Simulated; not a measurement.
# AlH5OSn: molecular dynamics

Aim: follow the molecule's vibrations and see whether its bonds hold. The start is relaxed first. Runs: 150 steps of 0.5 fs under a Langevin thermostat at 200 K; 150 steps of 1 fs under a Nosé-Hoover thermostat at 200 K. SMILES of the start: [OH][SnH2][AlH2].

Method: RKS B3LYP/def2-SVP.

## (1) The starting structure

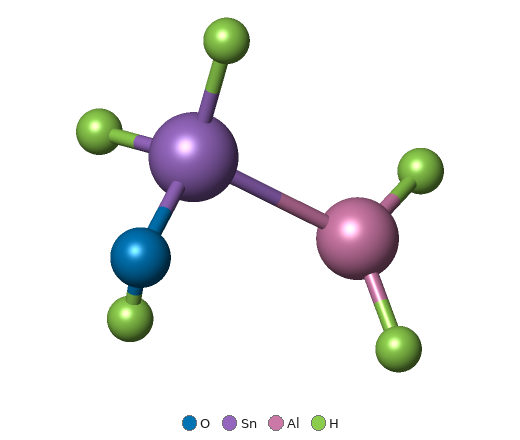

Start, viewed from a chosen angle; oxygen blue, tin purple, aluminium pink, hydrogen green.

Structure file:

```xyz
8

O    -2.0395    0.4624   -0.6041
Sn   -0.2202    0.9531   -0.1471
Al    1.0030   -1.2314    0.6253
H    -1.9347   -0.2335   -1.2594
H     0.5958    1.6118   -1.5670
H    -0.2052    2.1498    1.1474
H     0.2849   -2.6252    0.6768
H     2.6080   -1.1442    1.0722
```

## (2) Relaxing the start

Input file input.yaml:

```yaml
crystal:
  periodic: [false, false, false]
  atoms:
    - { symbol: O, position_ang: [-2.0395, 0.4624, -0.6041] }
    - { symbol: Sn, position_ang: [-0.2202, 0.9531, -0.1471] }
    - { symbol: Al, position_ang: [1.003, -1.2314, 0.6253] }
    - { symbol: H, position_ang: [-1.9347, -0.2335, -1.2594] }
    - { symbol: H, position_ang: [0.5958, 1.6118, -1.567] }
    - { symbol: H, position_ang: [-0.2052, 2.1498, 1.1474] }
    - { symbol: H, position_ang: [0.2849, -2.6252, 0.6768] }
    - { symbol: H, position_ang: [2.608, -1.1442, 1.0722] }
basis:
  gaussian: { orbitals: def2-SVP }
hamiltonian:
  xc: b3lyp
relax:
  f_tol: 0.02
  max_steps: 40
scf:
  lower_state_search: "off"
```

Launch:

```bash
$ dft run input.yaml --threads 1 --pin off --max-ram 2048MiB --backend cpu --events-out ev --progress --plain --runs-dir out
```

The program printed, shortened:

```text
Warning: RAYON_NUM_THREADS=1 ignored (pool sized by the plan → 1); use --threads N
[...]
Functional definition: B3LYP
[...]
957 factors; integrals over basis functions are off by at most 2.5e-4 eV
[...]
mean field -14554.80132550 eV, -534.8790831136 hartree, gradient 2.7e-6 eV, S^2 0.000000; 0 other end points of the search recorded, 0 dependent functions left out
[...]
reference -14554.80160613 eV, -534.8790934265 hartree; 24, 24 occupied and 59, 59 virtual orbitals, 957 factors
relax step   1: F+E_penalty+E_count = -14554.80132550 eV  Δ(F+E_penalty+E_count) = +0.000e0 eV  max|allowed force component| = 2.180e0 eV/Å  Δτ_max = 0.0000 Å  (15 SCF iters, accepted)
[...]
relax step   5: F+E_penalty+E_count = -14555.04933563 eV  Δ(F+E_penalty+E_count) = -2.063e-3 eV  max|allowed force component| = 5.640e-2 eV/Å  Δτ_max = 0.0882 Å  (17 SCF iters, accepted)
[...]
relax step   9: F+E_penalty+E_count = -14555.05303799 eV  Δ(F+E_penalty+E_count) = -1.806e-4 eV  max|allowed force component| = 1.018e-1 eV/Å  Δτ_max = 0.0974 Å  (18 SCF iters, accepted)
[...]
relax step  13: F+E_penalty+E_count = -14555.05520033 eV  Δ(F+E_penalty+E_count) = -5.645e-4 eV  max|allowed force component| = 4.476e-2 eV/Å  Δτ_max = 0.0267 Å  (19 SCF iters, accepted)
[...]
relax step  15: F+E_penalty+E_count = -14555.05563239 eV  Δ(F+E_penalty+E_count) = -1.559e-4 eV  max|allowed force component| = 9.907e-3 eV/Å  Δτ_max = 0.0359 Å  (19 SCF iters, accepted)
[...]
relax step  16: F+E_penalty+E_count = -14555.05570347 eV  Δ(F+E_penalty+E_count) = -7.108e-5 eV  max|allowed force component| = 1.967e-2 eV/Å  Δτ_max = 0.0479 Å  (18 SCF iters, accepted)
Total energy: -14555.05598911 eV, -534.8884418285 hartree
Atom 0 at    -2.053775     0.553814    -0.446506 Å, force    -0.004600    -0.012586    -0.011356 eV/Å
Atom 1 at    -0.086703     0.951869    -0.210022 Å, force    -0.001836     0.002824    -0.001425 eV/Å
Atom 2 at     1.131216    -1.282907     0.646246 Å, force     0.010714    -0.015322     0.008464 eV/Å
Atom 3 at    -2.196187    -0.208398    -1.025055 Å, force     0.007414     0.013840     0.011809 eV/Å
Atom 4 at     0.501067     1.585097    -1.716780 Å, force    -0.002429    -0.001867     0.003484 eV/Å
Atom 5 at    -0.161744     2.256931     0.912133 Å, force     0.001720    -0.002870    -0.002464 eV/Å
Atom 6 at     0.576648    -2.690875     0.157823 Å, force     0.008688     0.019026     0.006692 eV/Å
Atom 7 at     2.381579    -1.222729     1.626261 Å, force    -0.019671    -0.003046    -0.015203 eV/Å
Dipole moment:     0.380881    -0.303057    -0.064460 e Å
Checks for a lower state left out: stability, starts, cluster_reference, orbital_swaps, neighbouring_geometries, increment
```

It took 50 s on 1 thread of Arm Neoverse V1, shared host; peak memory 0.15 GiB.

Step by step:

| step | energy from step 1 (eV) | largest force component (eV/Å) |
| --- | --- | --- |
| 1 | 0.0000 | 2.1801 |
| 2 | -0.2219 | 0.6649 |
| 3 | -0.2429 | 0.2644 |
| 4 | -0.2459 | 0.1836 |
| 5 | -0.2480 | 0.0564 |
| 6 | -0.2501 | 0.0118 |
| 7x | -0.2481 | 0.2042 |
| 8 | -0.2515 | 0.0415 |
| 9 | -0.2517 | 0.1018 |
| 10 | -0.2526 | 0.0593 |
| 11 | -0.2529 | 0.0493 |
| 12 | -0.2533 | 0.0498 |
| 13 | -0.2539 | 0.0448 |
| 14 | -0.2541 | 0.0132 |
| 15 | -0.2543 | 0.0099 |
| 16 | -0.2544 | 0.0197 |

Step 1 is the start. 1 step was tried and not accepted (marked x).

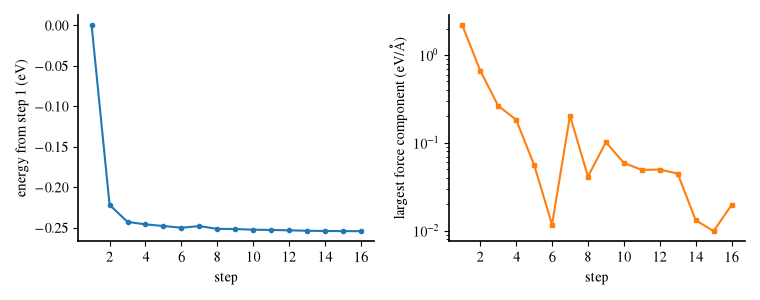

Energy and largest force along the relaxation.

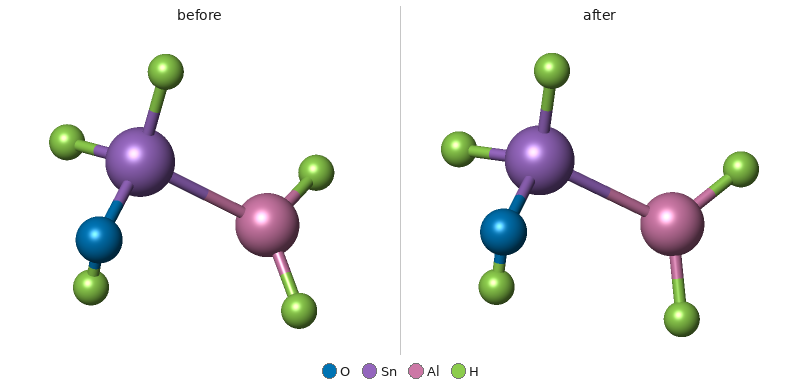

The structure before (left) and after (right), drawn at the same scale.

After: Bond lengths: O1–Sn2 2.021 Å, Sn2–Al3 2.685 Å, O1–H4 0.967 Å, Sn2–H5 1.737 Å, Sn2–H6 1.723 Å, Al3–H7 1.590 Å, Al3–H8 1.590 Å. Angles: O1–Sn2–Al3 108.4°, O1–Sn2–H5 107.4°, O1–Sn2–H6 100.5°, Al3–Sn2–H5 115.2°, Al3–Sn2–H6 116.3°, H5–Sn2–H6 107.7°, Sn2–O1–H4 111.6°, Sn2–Al3–H7 118.7°, Sn2–Al3–H8 121.5°, H7–Al3–H8 119.8°.

## (3) Run 1

150 steps of 0.5 fs under a Langevin thermostat at 200 K, from the relaxed start.

Input file input.yaml:

```yaml
crystal:
  periodic: [false, false, false]
  atoms:
    - { symbol: O, position_ang: [-2.053775, 0.553814, -0.446506] }
    - { symbol: Sn, position_ang: [-0.086703, 0.951869, -0.210022] }
    - { symbol: Al, position_ang: [1.131216, -1.282907, 0.646246] }
    - { symbol: H, position_ang: [-2.196187, -0.208398, -1.025055] }
    - { symbol: H, position_ang: [0.501067, 1.585097, -1.71678] }
    - { symbol: H, position_ang: [-0.161744, 2.256931, 0.912133] }
    - { symbol: H, position_ang: [0.576648, -2.690875, 0.157823] }
    - { symbol: H, position_ang: [2.381579, -1.222729, 1.626261] }
basis:
  gaussian: { orbitals: def2-SVP }
hamiltonian:
  xc: b3lyp
md:
  timestep: 0.5
  n_steps: 150
  ensemble: nvt_langevin
  temperature: 200.0
  initial_velocities: maxwell_boltzmann
  seed: 76732
  friction: 0.02
scf:
  lower_state_search: "off"
```

Launch:

```bash
$ dft run input.yaml --threads 1 --pin off --max-ram 2048MiB --backend cpu --events-out ev --progress --plain --runs-dir out
```

The program printed, shortened:

```text
Warning: RAYON_NUM_THREADS=1 ignored (pool sized by the plan → 1); use --threads N
[...]
[... 1 set-up line as earlier in the session ...]
[...]
953 factors; integrals over basis functions are off by at most 3.7e-4 eV
[...]
mean field -14555.05569392 eV, -534.8884309804 hartree, gradient 3.4e-6 eV, S^2 0.000000; 0 other end points of the search recorded, 0 dependent functions left out
[...]
reference -14555.05597923 eV, -534.8884414656 hartree; 24, 24 occupied and 59, 59 virtual orbitals, 953 factors
md step     0: t =     0.00 fs  T =   175.0 K  F+E_penalty+E_count = -14555.05569392 eV  E_kin = 0.180964 eV  (15 SCF iters)
[...]
md step    18: t =     9.00 fs  T =   177.8 K  F+E_penalty+E_count = -14554.99118787 eV  E_kin = 0.183875 eV  (19 SCF iters)
[...]
md step    36: t =    18.00 fs  T =   195.9 K  F+E_penalty+E_count = -14554.93970096 eV  E_kin = 0.202563 eV  (19 SCF iters)
[...]
md step    54: t =    27.00 fs  T =   195.7 K  F+E_penalty+E_count = -14554.95430926 eV  E_kin = 0.202344 eV  (19 SCF iters)
[...]
md step    72: t =    36.00 fs  T =   158.4 K  F+E_penalty+E_count = -14554.96643385 eV  E_kin = 0.163807 eV  (20 SCF iters)
md step    73: t =    36.50 fs  T =   153.2 K  F+E_penalty+E_count = -14554.95844634 eV  E_kin = 0.158405 eV  (19 SCF iters)
md step    74: t =    37.00 fs  T =   165.4 K  F+E_penalty+E_count = -14554.94921203 eV  E_kin = 0.171023 eV  (20 SCF iters)
```

## (4) The output, continued: dynamics from the start

The log, continued, shortened:

```text
md step    75: t =    37.50 fs  T =   150.5 K  F+E_penalty+E_count = -14554.93904324 eV  E_kin = 0.155578 eV  (20 SCF iters)
[...]
md step    94: t =    47.00 fs  T =   127.8 K  F+E_penalty+E_count = -14554.91421770 eV  E_kin = 0.132183 eV  (20 SCF iters)
[...]
md step   113: t =    56.50 fs  T =   126.9 K  F+E_penalty+E_count = -14554.93280167 eV  E_kin = 0.131210 eV  (20 SCF iters)
[...]
md step   132: t =    66.00 fs  T =   152.6 K  F+E_penalty+E_count = -14554.91360726 eV  E_kin = 0.157787 eV  (20 SCF iters)
[...]
md step   149: t =    74.50 fs  T =   191.7 K  F+E_penalty+E_count = -14554.89083572 eV  E_kin = 0.198193 eV  (19 SCF iters)
[...]
md step   150: t =    75.00 fs  T =   192.2 K  F+E_penalty+E_count = -14554.89554571 eV  E_kin = 0.198727 eV  (19 SCF iters)
Total energy: -14554.89583141 eV, -534.8825561415 hartree
Atom 0 at    -1.997336     0.366642    -0.358914 Å, force    -0.224708    -0.147157    -0.526999 eV/Å
Atom 1 at    -0.081600     0.977457    -0.274870 Å, force     0.117529     0.686817     1.471800 eV/Å
Atom 2 at     1.112784    -1.184099     0.851910 Å, force    -0.343450    -0.122516    -0.080500 eV/Å
Atom 3 at    -2.158334    -0.273267    -1.075717 Å, force     0.057748     0.209942     0.266462 eV/Å
Atom 4 at     0.586788     1.634837    -1.694193 Å, force    -0.035139     0.052462    -0.556302 eV/Å
Atom 5 at    -0.281259     2.457183     0.792406 Å, force     0.136877    -0.961094    -0.576817 eV/Å
Atom 6 at     0.177802    -2.494737     0.994284 Å, force     0.244795     0.266963    -0.023662 eV/Å
Atom 7 at     2.616416    -1.217548     1.347344 Å, force     0.046347     0.014584     0.026018 eV/Å
Dipole moment:     0.365154    -0.260382    -0.203136 e Å
Checks for a lower state left out: stability, starts, cluster_reference, orbital_swaps, neighbouring_geometries, increment
```

Run time: 7 min. Hardware: 1 thread of Arm Neoverse V1, shared host; peak memory 0.14 GiB.

## (5) The trajectory

One step in 8; energies are changes from step 0:

```
time (fs)  T (K)  potential energy change (meV/atom)
      0.0    175                                 0.0
      4.0    123                                12.1
      8.0    177                                 8.8
     12.0    132                                15.0
     16.0    165                                15.2
     20.0    147                                21.6
     24.0    127                                23.5
     28.0    181                                11.1
     32.0    138                                11.6
     36.0    158                                11.2
     40.0    102                                20.8
     44.0    105                                17.5
     48.0    116                                18.1
     52.0    158                                12.3
     56.0    134                                14.9
     60.0    169                                14.0
     64.0    190                                16.3
     68.0    206                                15.8
     72.0    173                                19.7
     75.0    192                                20.0
```

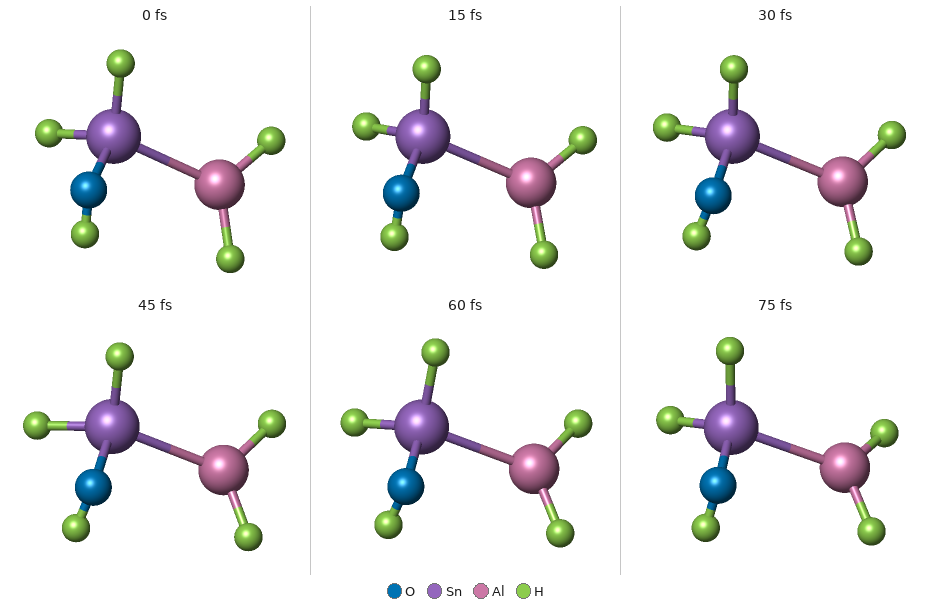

The system at six times, viewed from a chosen angle. Sticks join atoms within a bonding distance in each frame.

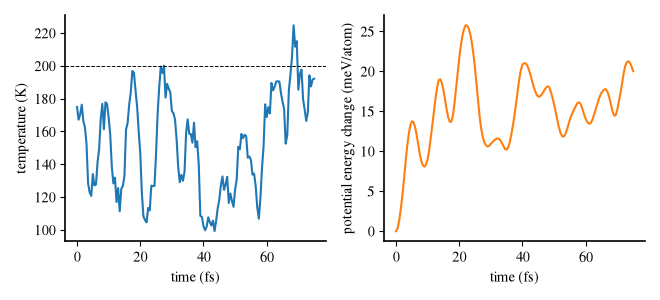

Traces against time; each panel has its own scale. The dashed line is the set temperature.

## (6) Positions and forces

Positions (Å) and forces (eV/Å):

```xyz
8
time_fs=9.5 T=177 dE=0.0666
O    -2.055    0.497   -0.445    0.149    0.196   -0.105
Sn   -0.095    0.958   -0.219    0.369    0.054    0.048
Al    1.138   -1.266    0.673    0.110   -0.076    0.349
H    -2.215   -0.249   -1.037    0.089   -0.018   -0.021
H     0.733    1.572   -1.667   -0.467   -0.101    0.230
H    -0.203    2.272    0.912   -0.036   -0.132   -0.168
H     0.508   -2.670    0.264    0.043    0.009   -0.051
H     2.405   -1.267    1.682   -0.258    0.066   -0.281
8
time_fs=19.0 T=175 dE=0.1432
O    -2.059    0.451   -0.427    0.472    0.392   -0.065
Sn   -0.091    0.966   -0.227   -0.404   -0.027    1.321
Al    1.143   -1.266    0.708   -0.842    0.178   -0.289
H    -2.183   -0.229   -1.096   -0.049   -0.245   -0.210
H     0.744    1.600   -1.556   -0.033    0.254   -0.717
H    -0.341    2.333    0.881    0.167   -0.513   -0.353
H     0.441   -2.651    0.369    0.087   -0.039   -0.042
H     2.378   -1.204    1.626    0.602    0.000    0.356
8
time_fs=28.0 T=181 dE=0.0885
O    -2.054    0.413   -0.426    0.532    0.260   -0.055
Sn   -0.089    0.969   -0.230   -0.213   -0.015    0.039
Al    1.142   -1.260    0.739    0.205    0.437    0.354
H    -2.179   -0.158   -1.193   -0.057   -0.164   -0.143
H     0.604    1.709   -1.676   -0.280   -0.228    0.155
H    -0.380    2.294    0.840    0.149   -0.066    0.057
H     0.400   -2.630    0.458    0.107   -0.093   -0.018
H     2.466   -1.135    1.692   -0.444   -0.131   -0.388
8
time_fs=37.5 T=150 dE=0.1167
O    -2.039    0.383   -0.450    0.346    0.255    0.395
Sn   -0.082    0.971   -0.236   -0.984   -0.175    0.230
Al    1.157   -1.243    0.758   -0.640   -0.241   -0.095
H    -2.266   -0.157   -1.215    0.236   -0.088   -0.155
H     0.274    1.720   -1.731    0.303    0.050   -0.284
H    -0.363    2.305    0.868    0.182   -0.328   -0.115
H     0.403   -2.682    0.620    0.273    0.495   -0.066
H     2.440   -1.133    1.651    0.283    0.031    0.091
8
time_fs=47.0 T=128 dE=0.1415
O    -2.020    0.369   -0.457    0.316    0.499    0.875
Sn   -0.077    0.970   -0.241   -0.565   -0.525   -0.910
Al    1.163   -1.233    0.782    0.259    0.767    0.128
H    -2.177   -0.171   -1.228    0.044   -0.382   -0.558
H     0.159    1.740   -1.814    0.307   -0.203    0.416
H    -0.239    2.198    0.913   -0.038    0.349    0.316
H     0.431   -2.590    0.774   -0.326   -0.559   -0.149
H     2.497   -1.114    1.644    0.005    0.054   -0.116
8
time_fs=56.0 T=134 dE=0.1196
O    -2.002    0.357   -0.427    0.142    0.258    0.149
Sn   -0.078    0.969   -0.249    0.029   -0.394    1.075
Al    1.159   -1.221    0.802   -0.301   -0.247    0.151
H    -2.042   -0.162   -1.238   -0.204   -0.190   -0.172
H     0.330    1.673   -1.718    0.232    0.316   -0.604
H    -0.108    2.203    1.004   -0.120   -0.190   -0.328
H     0.292   -2.614    0.873    0.414    0.508   -0.089
H     2.565   -1.098    1.574   -0.191   -0.062   -0.183
8
time_fs=65.5 T=174 dE=0.1406
O    -1.992    0.351   -0.386   -0.093   -0.045   -0.534
Sn   -0.081    0.972   -0.261    0.890   -0.687   -0.605
Al    1.131   -1.202    0.829    0.104    0.779   -0.191
H    -2.046   -0.209   -1.181   -0.214    0.097    0.287
H     0.547    1.665   -1.778   -0.358   -0.260    0.379
H    -0.114    2.216    0.841   -0.182    0.776    0.589
H     0.282   -2.481    0.947   -0.315   -0.631    0.032
H     2.578   -1.121    1.451    0.167   -0.029    0.043
8
time_fs=75.0 T=192 dE=0.1601
O    -1.997    0.367   -0.359   -0.225   -0.147   -0.527
Sn   -0.082    0.978   -0.275    0.117    0.687    1.472
Al    1.113   -1.184    0.852   -0.343   -0.122   -0.081
H    -2.158   -0.273   -1.076    0.058    0.210    0.267
H     0.587    1.635   -1.694   -0.035    0.052   -0.556
H    -0.281    2.457    0.792    0.137   -0.961   -0.577
H     0.178   -2.495    0.994    0.245    0.267   -0.024
H     2.616   -1.218    1.347    0.046    0.015    0.026
```

On run 1: Against a set 200 K the second half averages 152 K, going from 150 to 192 K over that half. No bond forms or breaks.

## (7) Run 2

150 steps of 1 fs under a Nosé-Hoover thermostat at 200 K, starting from the last frame of an earlier run, with new velocities.

Input file input.yaml:

```yaml
crystal:
  periodic: [false, false, false]
  atoms:
    - { symbol: O, position_ang: [-1.997336, 0.366642, -0.358914] }
    - { symbol: Sn, position_ang: [-0.0816, 0.977457, -0.27487] }
    - { symbol: Al, position_ang: [1.112784, -1.184099, 0.85191] }
    - { symbol: H, position_ang: [-2.158334, -0.273267, -1.075717] }
    - { symbol: H, position_ang: [0.586788, 1.634837, -1.694193] }
    - { symbol: H, position_ang: [-0.281259, 2.457183, 0.792406] }
    - { symbol: H, position_ang: [0.177802, -2.494737, 0.994284] }
    - { symbol: H, position_ang: [2.616416, -1.217548, 1.347344] }
basis:
  gaussian: { orbitals: def2-SVP }
hamiltonian:
  xc: b3lyp
md:
  timestep: 1.0
  n_steps: 150
  ensemble: nvt_nose_hoover
  temperature: 200.0
  initial_velocities: maxwell_boltzmann
  seed: 600332
scf:
  lower_state_search: "off"
```

Launch:

```bash
$ dft run input.yaml --threads 1 --pin off --max-ram 2048MiB --backend cpu --events-out ev --progress --plain --runs-dir out
```

The program printed, shortened:

```text
Warning: RAYON_NUM_THREADS=1 ignored (pool sized by the plan → 1); use --threads N
[...]
[... 1 set-up line as earlier in the session ...]
[...]
954 factors; integrals over basis functions are off by at most 2.9e-4 eV
[...]
mean field -14554.89554831 eV, -534.8825457379 hartree, gradient 3.3e-6 eV, S^2 0.000000; 0 other end points of the search recorded, 0 dependent functions left out
[...]
reference -14554.89583442 eV, -534.8825562521 hartree; 24, 24 occupied and 59, 59 virtual orbitals, 954 factors
md step     0: t =     0.00 fs  T =   200.0 K  F+E_penalty+E_count = -14554.89554831 eV  E_kin = 0.155112 eV  conserved = -14554.74043631 eV  (15 SCF iters)
[...]
md step    18: t =    18.00 fs  T =   235.3 K  F+E_penalty+E_count = -14554.92315113 eV  E_kin = 0.182469 eV  conserved = -14554.74011755 eV  (19 SCF iters)
[...]
md step    36: t =    36.00 fs  T =   173.4 K  F+E_penalty+E_count = -14554.87483038 eV  E_kin = 0.134512 eV  conserved = -14554.73762980 eV  (19 SCF iters)
[...]
md step    54: t =    54.00 fs  T =   134.1 K  F+E_penalty+E_count = -14554.84779766 eV  E_kin = 0.104039 eV  conserved = -14554.73737033 eV  (19 SCF iters)
[...]
md step    72: t =    72.00 fs  T =   181.6 K  F+E_penalty+E_count = -14554.89222723 eV  E_kin = 0.140871 eV  conserved = -14554.74025665 eV  (19 SCF iters)
md step    73: t =    73.00 fs  T =   199.7 K  F+E_penalty+E_count = -14554.90714791 eV  E_kin = 0.154890 eV  conserved = -14554.74089098 eV  (19 SCF iters)
md step    74: t =    74.00 fs  T =   200.0 K  F+E_penalty+E_count = -14554.90619981 eV  E_kin = 0.155139 eV  conserved = -14554.73941105 eV  (19 SCF iters)
```

## (8) The log goes on: dynamics from the last frame of an earlier run

The log, continued, shortened:

```text
md step    75: t =    75.00 fs  T =   204.3 K  F+E_penalty+E_count = -14554.90935863 eV  E_kin = 0.158430 eV  conserved = -14554.73899143 eV  (20 SCF iters)
[...]
md step    94: t =    94.00 fs  T =   243.7 K  F+E_penalty+E_count = -14554.94870734 eV  E_kin = 0.188974 eV  conserved = -14554.74249682 eV  (19 SCF iters)
[...]
md step   113: t =   113.00 fs  T =   244.9 K  F+E_penalty+E_count = -14554.95160818 eV  E_kin = 0.189951 eV  conserved = -14554.73913216 eV  (19 SCF iters)
[...]
md step   132: t =   132.00 fs  T =   177.6 K  F+E_penalty+E_count = -14554.90750723 eV  E_kin = 0.137732 eV  conserved = -14554.74068857 eV  (19 SCF iters)
[...]
md step   149: t =   149.00 fs  T =   112.8 K  F+E_penalty+E_count = -14554.86383237 eV  E_kin = 0.087493 eV  conserved = -14554.74092595 eV  (19 SCF iters)
[...]
Total energy: -14554.85369178 eV, -534.8810075388 hartree
Atom 0 at    -2.119885     0.691162    -0.384814 Å, force     0.385698    -0.201822    -0.399819 eV/Å
Atom 1 at    -0.095540     0.910023    -0.268747 Å, force    -0.176177    -0.362912    -0.436675 eV/Å
Atom 2 at     1.227510    -1.107252     0.847947 Å, force    -0.140051     0.060781     0.314823 eV/Å
Atom 3 at    -2.267547     0.313137    -1.272558 Å, force    -0.199573     0.125443     0.371140 eV/Å
Atom 4 at     0.388547     1.625056    -1.751201 Å, force     0.062067    -0.178445    -0.406306 eV/Å
Atom 5 at     0.177147     2.214821     0.709709 Å, force    -0.087781     0.937417     0.875251 eV/Å
Atom 6 at     1.537556    -2.438566     0.088680 Å, force     0.135859    -0.286536    -0.092626 eV/Å
Atom 7 at     1.621520    -0.874176     2.385520 Å, force     0.019958    -0.093927    -0.225788 eV/Å
Dipole moment:     0.387193    -0.313041    -0.163008 e Å
Checks for a lower state left out: stability, starts, cluster_reference, orbital_swaps, neighbouring_geometries, increment
```

Run time: 7.2 min. Hardware: 1 thread of Arm Neoverse V1, shared host; peak memory 0.15 GiB.

[end of part 1 of 2]
